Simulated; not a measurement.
# Where in k electrons pass: Σ3(111) grain boundary in fcc Au

Electrons pass Σ3(111) grain boundary in fcc Au along the stacking direction (LDA). Each point is one wave vector in the plane, which is kept on the way through; one spin is counted, at −0.02 eV from the Fermi level. The mesh has 26 × 26 points. Spin–orbit coupling is left out.

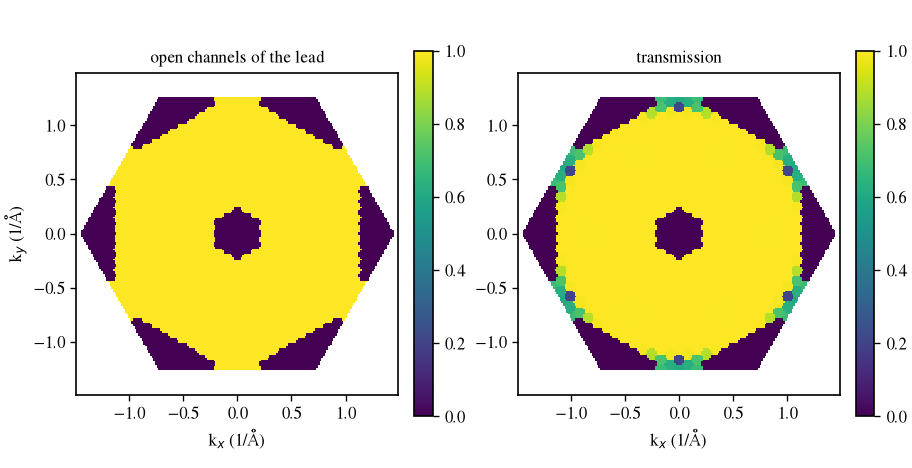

Averaged over the zone the lead offers 0.79 channels a cell and 0.76 passes, 97 %. Over 21 % of the zone the lead has no channel at this energy, so nothing can pass there.

Unless a measurement is named, the values are calculated.

Run time: 1.7 min on 4 threads of Arm Neoverse V1, shared host (SCF and transmission, LDA, Au, 19 atoms, k-mesh 10×10×1, cutoff 420 eV).
